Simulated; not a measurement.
## Electronic structure of B$_{2}$H$_{6}$OSi (SMILES BOB[SiH3]) in real space

```xyz
10

B    -0.6300    1.4865   -1.1145
O     0.6628    1.1277   -0.7123
B     0.5721   -0.3176   -0.5321
Si    0.3640   -1.0522    1.2470
H    -0.9516    1.5783   -2.2925
H    -1.4739    1.8800   -0.3185
H     0.8647   -1.0442   -1.4169
H     0.3732   -2.5137    1.1730
H    -1.0280   -0.6155    1.7719
H     1.3299   -0.5805    2.1978
```

Method: SCF PBE0, Gaussian basis.

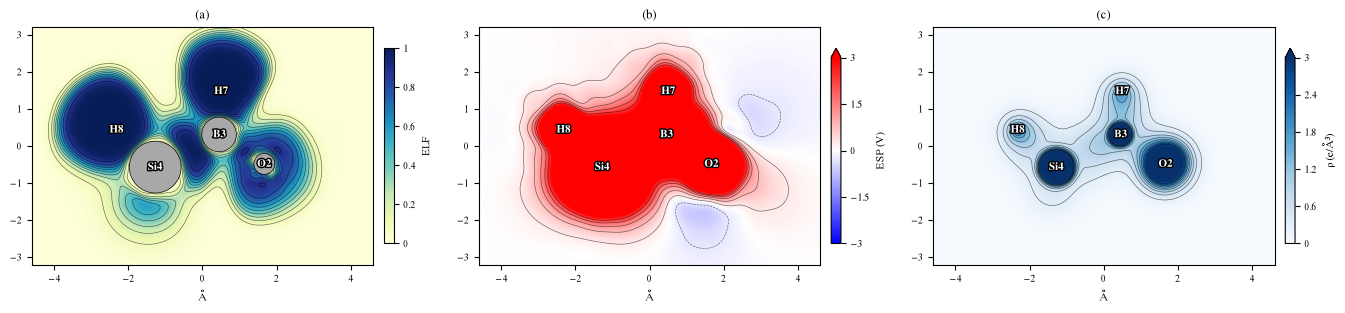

Figure 1. (a) electron localisation function; (b) electrostatic potential; (c) electron density on the plane of atoms B3, Si4 and H8. Grey discs cover the atomic cores in the ELF map.

### Interpret the plot.

- The plane passes through O, B, Si and H nuclei.
- Si–B (1.94 Å): the density is about 0.88 e/Å³ at the midpoint; the ELF peaks at about 1 between the atoms, as expected for localised, covalent bonding.
- B–H (1.18 Å): ρ is about 1.3 e/Å³ halfway; the ELF climbs to about 1 towards the hydrogen, as it does in any bond to H (a covalent bond by its length).
- B–O (1.46 Å): ρ is about 1.6 e/Å³ halfway; the ELF peaks at about 0.90 between the atoms; a shared but strongly polarised pair.
- Si–H (1.46 Å): the density is about 0.77 e/Å³ at the midpoint; the ELF climbs to about 1 towards the hydrogen.
- The ELF also peaks beside O2, away from the bonds: lone-pair regions.
- In this plane, outside the dense part of the molecule, the potential is most negative (−0.7 V) near O2.

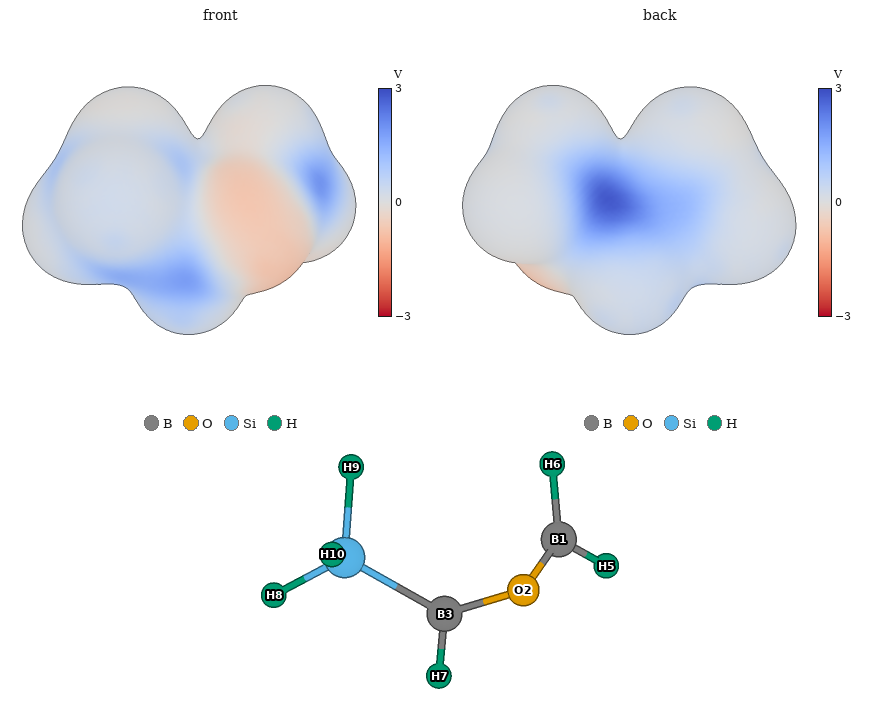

Figure 2. The electrostatic potential painted on the density surface at 0.002 e/bohr³, seen from the front and from behind; red is negative and blue positive. The bare structure is drawn below in the same view.

### Where is the surface potential most negative and most positive?

The most negative region (about −0.7 V, or −16 kcal/mol for a unit charge) lies over O2, the most positive (about +2.7 V, or +62 kcal/mol for a unit charge) over B1 and B3.

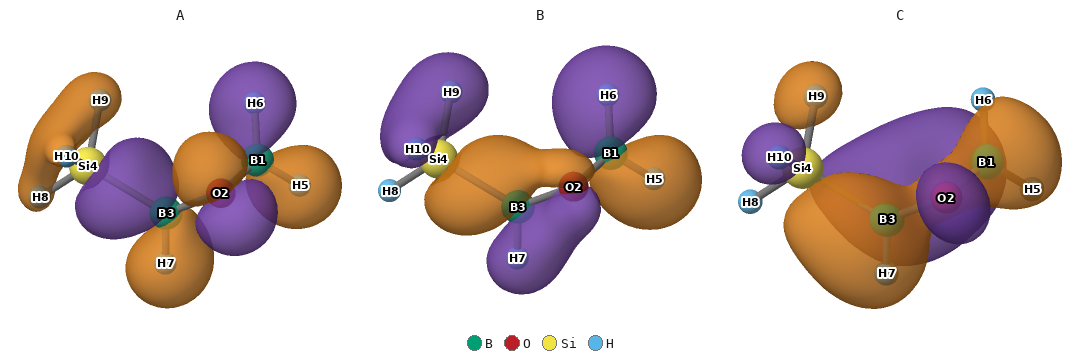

Figure 3. Three frontier orbitals at ±0.08 Å⁻³ᐟ² (orange and purple are the two phases), in no order.

### Which picture is the HOMO−1, the HOMO and the LUMO?

B is the HOMO−1 (−9.16 eV). Its weight (Hirshfeld) is mainly on B1 (about 20 %), Si4 (about 15 %), B3 (about 15 %), H6 (about 15 %), H5 (about 15 %) and H9 (about 5 %). A is the HOMO (−7.50 eV). It lies mainly on O2 (about 35 %), Si4 (about 15 %), B3 (about 15 %), B1 (about 10 %), H7 (about 10 %) and H5 (about 5 %). C is the LUMO (−2.90 eV). It lies mainly on B3 (about 40 %), B1 (about 20 %) and O2 (about 15 %).

### What is the HOMO–LUMO gap?

4.60 eV between the orbital energies.

Cost: the run behind this (10 atoms in its input) took 5.9 s of wall time on one thread of Intel Xeon 6975P-C (Granite Rapids). The host was shared, so the time is rough. The program was a development build.
